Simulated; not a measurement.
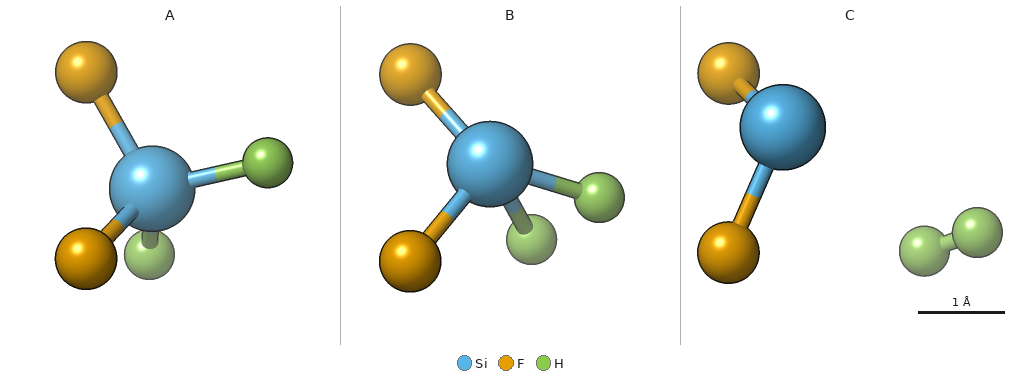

Three geometries of SiH2F2: a saddle point and the two relaxed ends that it joins, in shuffled order. Style: ball-and-stick. Shown at a tilt. Sticks join atoms that are closer than about 1.2 times the sum of their covalent radii (a little more with hydrogen).

Stationary points at PBE0-D4/def2-TZVP, single-point energies with CCSD(T)/CBS, wB97M-V, BHLYP-D4, r2SCAN0-D4, PBE-QIDH, r2SCAN-D4 (def2-TZVPP where no basis is named). The energies are electronic, without zero-point or thermal terms, and both ends are the relaxed geometries reached downhill from the saddle, with any fragments still in contact. CCSD(T)/CBS stands for a frozen-core estimate: MP2 correlation extrapolated from def2-TZVPP and def2-QZVPP, CCSD(T) minus MP2 from the smaller set.

Identify the saddle point and describe the reaction.

Answer. Frame B is the saddle point. Counted by bonded pieces, C holds H₂ + SiF₂ and A holds SiH₂F₂. From C over the saddle to A, bonds form: H–Si (3.28 → 1.48 → 1.47 Å), H–Si (3.23 → 1.76 → 1.47 Å). A bond breaks: H–H (0.75 → 1.23 → 2.48 Å). The saddle has one imaginary mode, 1521i cm⁻¹. The end C keeps a soft imaginary mode of 61i cm⁻¹, so it isn't quite a minimum. With CCSD(T)/CBS the barrier is 49.7 kcal/mol from C and 87.9 kcal/mol from A, and A lies 38.2 kcal/mol below C. By Pauling bond orders of the changing bonds the saddle lies closer to A, the lower end, against what Hammond's postulate suggests.

```csv
level,barrier from C (kcal/mol),barrier from A (kcal/mol),A less C (kcal/mol)
CCSD(T)/CBS,49.7,87.9,−38.2
wB97M-V,53.5,88.2,−34.7
BHLYP-D4,53.0,93.9,−41.0
r2SCAN0-D4,45.8,88.5,−42.7
PBE-QIDH,49.3,91.8,−42.5
r2SCAN-D4,43.1,83.5,−40.4
```

Against CCSD(T)/CBS, PBE-QIDH comes closest on the barrier from C (−0.4 kcal/mol) and r2SCAN-D4 misses most (−6.7 kcal/mol). At 1 of the 3 structures the mean-field solution behind PBE-QIDH isn't stable (a lower one of broken symmetry exists), so those energies are less reliable.

Limits of the set-up: the start holds two separate molecules, 3.2 Å apart at their closest, whose relative position is a soft coordinate.

Timing: 18 of the runs behind this (inputs of 5 atoms) took 0.9 to 20 s of wall time each (median 1.6 s), on 2 threads of Intel Xeon Platinum 8375C. Among them: BHLYP-D4/def2-TZVPP (3 runs), 0.9 to 1.1 s each; r2SCAN-D4/def2-TZVPP (3 runs), 1.4 to 1.5 s each; r2SCAN0-D4/def2-TZVPP (3 runs), 1.4 to 1.5 s each; wB97M-V/def2-TZVPP (3 runs), 2.6 to 3 s each; PBE0-D4/def2-TZVP vibrational analysis (3 runs), 19 to 20 s each. Launch command: `dft run in.yaml --threads 2 --pin off --events-out ev --progress --plain --max-ram 4352MiB`. Each time covers all that its run computed. The hosts were shared with other jobs. The program was a development build.
